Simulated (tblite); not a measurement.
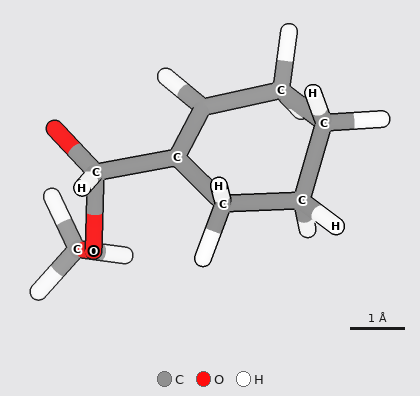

**Figure 1.** The structure as given in the input (stick view, seen at a tilt). Bond lengths as drawn: C–C 1.32 to 1.54 Å, C–H 1.08 to 1.13 Å and C–O 1.26 to 1.59 Å.

# Frequency calculation of C8H13O2 (charge −1)

C8H13O2, charge −1, computed with GFN2-xTB harmonic vibrations, gas phase (tblite 0.8.0).

**The input**
```
{"job": {"kind": "ir", "xc": "GFN2-xTB", "basis": "xTB"}, "charge": -1, "multiplicity": 1}
C      3.138705    -0.498573     0.253653
O      2.476262    -0.186959    -0.913710
C      1.669304     1.177690    -0.763831
O      2.182340     1.989348     0.057579
C      0.261246     0.637984    -0.455544
C     -0.297346     0.842003     0.726274
C     -1.651090     0.325819     1.129337
C     -2.447009    -0.126156    -0.092940
C     -1.565244    -0.991063    -0.988580
C     -0.411806    -0.154865    -1.537170
H      4.150382    -0.866967     0.028767
H      2.605241    -1.269181     0.841321
H      3.214647     0.423338     0.855977
H      0.254613     1.413167     1.460154
H     -2.204289     1.102857     1.670011
H     -1.529727    -0.519773     1.819815
H     -2.771176     0.752517    -0.656938
H     -3.343087    -0.677435     0.216356
H     -2.154589    -1.414610    -1.810039
H     -1.163776    -1.819562    -0.399754
H     -0.785440     0.536278    -2.302895
H      0.341835    -0.789899    -2.008681
H      1.681524     1.469786    -1.858740
```

The first line tells a small driver script what to run in tblite; the rest is the geometry in Å.

Machine: 1 CPU thread, shared host.

Launched with:
```bash
OMP_NUM_THREADS=1 python <driver script> task.json out
```

**Output**
```
mode    cm-1     km/mol
  1      42.2      1.84
  2      50.2      3.16
  3      94.3      6.35
  4     169.7      0.49
  5     192.7      7.30
  6     225.4      5.53
  7     248.6      5.52
  8     320.8      1.95
  9     323.5      3.56
 10     368.3      6.11
 11     441.8     46.86
 12     472.2     77.15
 13     496.8     29.07
 14     535.8     91.44
 15     654.1     75.97
 16     708.4     43.46
 17     812.1     20.10
 18     831.2     25.70
 19     844.1      0.85
 20     908.8      0.47
 21     949.2      1.42
 22     972.1      1.33
 23     972.9      1.19
 24    1056.5     48.17
 25    1070.0     47.25
 26    1082.0     25.70
 27    1094.5     12.33
 28    1119.8      2.02
 29    1134.4      1.75
 30    1138.7     22.71
 31    1158.4      5.47
 32    1166.4      2.40
 33    1222.8     25.54
 34    1230.1      4.29
 35    1244.2      2.67
 36    1269.0     15.25
 37    1330.3      5.13
 38    1333.4      3.36
 39    1338.8      2.79
 40    1347.4     12.11
 41    1349.9     16.12
 42    1371.7     59.10
 43    1443.9    397.01
 44    1474.7      1.36
 45    1480.8      3.04
 46    1488.9      1.17
 47    1490.5      0.89
 48    1501.2     22.69
 49    1504.7      1.57
 50    1741.2      4.30
 51    2405.9    412.94
 52    2761.2    165.22
 53    2810.5     25.74
 54    2855.0    204.24
 55    2876.0     63.08
 56    2899.4     22.88
 57    2906.9     91.30
 58    2915.1    193.22
 59    2920.0    150.93
 60    2960.2     32.56
 61    2968.5    104.75
 62    2975.6     60.36
 63    3063.6     36.62
ZPE 503.252  H(298)-E 533.365  G(298)-E 410.625 kJ/mol  S 411.67 J/(mol K)
```

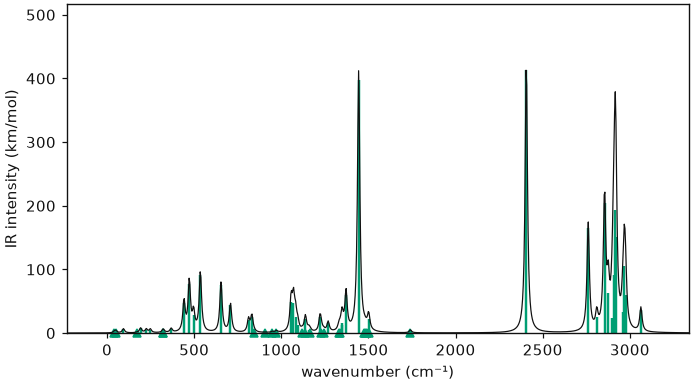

**Figure 2.** Harmonic infrared spectrum, unscaled: sticks (degenerate modes added up, dark ones marked on the axis) with a Lorentzian envelope of 16 cm⁻¹ full width, scaled to the tallest stick. 63 modes from 42 to 3064 cm⁻¹, none imaginary. The strongest line is at 2406 cm⁻¹ (413 km/mol).

**Results in brief**

```json
{"quantity": "outcome", "value": "converged"}
{"quantity": "total energy", "value": "−872.5582 eV"}
{"quantity": "zero-point energy", "value": "120.2800 kcal/mol"}
{"quantity": "wall time", "value": "0.88 s"}
{"quantity": "peak memory", "value": "0.42 GiB"}
```

Hardware: one thread of Arm Neoverse V2. The machine was shared with other jobs.
